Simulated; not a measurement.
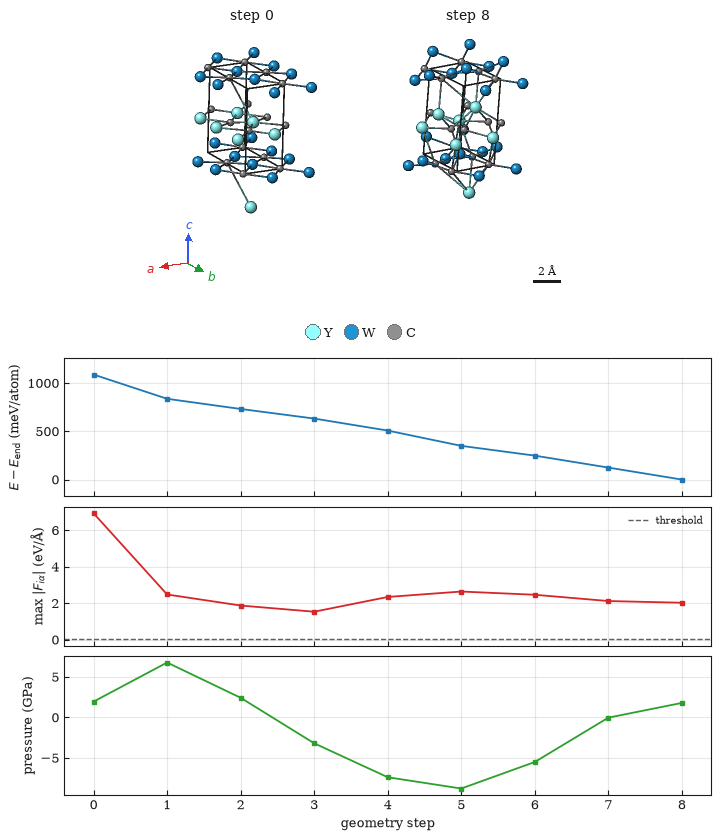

First and last geometry of a relaxation of crystalline YWC2 (a generated structure, set up in P1) (coarse preliminary run), with the history of the run. Style: ball-and-stick. Shown: the cell of the calculation, from a free direction.

Theory: DFT PBE, scalar-relativistic, plane waves, PAW. Settings: plane-wave cutoff 420 eV; k-point mesh 8 × 4 × 4; occupations gaussian; smearing width 0.2 eV; no spin polarisation; cell and atoms relaxed; force threshold 0.025 eV/Å; at most 60 steps.

### Did the run converge, and what did it change?

The run was cut off at its time limit before the relaxation converged, so the last structure is only a point on the way. After 8 geometry steps the energy has fallen by 1089 meV per atom. Largest force component: 6.9 eV/Å at the start, 2 eV/Å at the end. The pressure goes from 1.96 to 1.79 GPa. The atom that moves furthest relative to the cell is a Y atom (1.09 Å along [−1 0 1]). By element the largest moves are Y 1.09 Å, W 0.82 Å, C 0.65 Å. Cell: a 3.080 → 3.079 Å (0.0 %), b 6.454 → 5.589 Å (−13.4 %), c 6.631 → 6.652 Å (+0.3 %), α 89.2° → 87.5°, β 91.7° → 97.0°, γ 89.4° → 91.3°. Volume −13.8 %. Among the contacts that change: C–W 3.545 → 1.995 Å, C–Y 4.079 → 2.845 Å, W–Y 4.515 → 3.440 Å, W–Y 4.368 → 3.295 Å. New bonds form: C–W (3.55 → 2.00 Å), C–Y (3.90 → 2.88 Å), C–Y (3.96 → 3.11 Å), C–Y (3.99 → 2.92 Å). Bond angles that change, for instance: C–Y–C 161.8° → 104.7°, C–Y–C 163.1° → 107.4°, C–W–C 175.2° → 137.2°. The space group stays P1 (No. 1). The run took 5.2 min on 1 thread of Arm Neoverse V2 (shared host), peak memory 0.54 GiB.

```tsv
step	E − E(0), meV/atom	largest force component, eV/Å	pressure, GPa	volume, Å³/atom
0	0.00	6.9317	1.96	16.465
1	-251.40	2.4810	6.78	15.901
2	-356.85	1.8755	2.43	16.088
3	-456.30	1.5367	-3.19	16.207
4	-580.73	2.3452	-7.38	15.971
5	-739.25	2.6430	-8.77	15.498
6	-840.68	2.4655	-5.50	15.035
7	-964.45	2.1223	-0.02	14.518
8	-1088.79	2.0282	1.79	14.188
```
